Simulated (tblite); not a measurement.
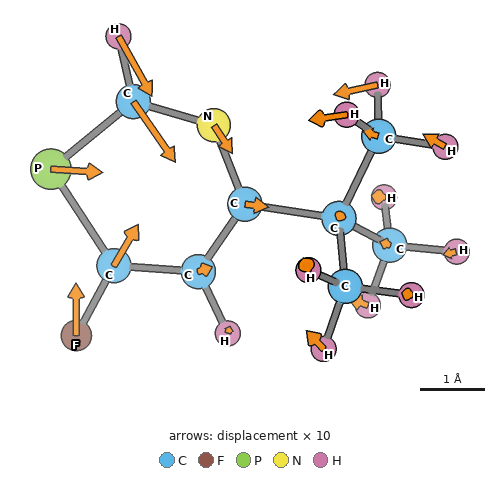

This is a relaxation of C8H11FNP. The starting structure is drawn; orange arrows show the displacements, 10 times their true length. The two geometries are superimposed by the best rigid fit.

The picture is a ball-and-stick view, seen at a tilt.

All numbers below come from GFN2-xTB geometry optimisation, gas phase in tblite. 

**What did the optimiser do to the structure, and how much energy did it gain?**

The energy falls by 38.0 kJ/mol in 28 geometry steps. The atom that moves furthest after the best rigid fit is a C atom (0.12 Å). By element the largest moves are C 0.12 Å, H 0.11 Å, F 0.09 Å, P 0.09 Å, N 0.06 Å. Some distances before and after: C–P 1.830 → 1.745 Å, C–N 1.353 → 1.307 Å, C–N 1.359 → 1.323 Å, C–C 1.549 → 1.516 Å. Bond angles that change, for instance: P–C–N 125.9° → 129.8°, C–C–P 124.1° → 126.8°, P–C–H 118.8° → 116.1°.
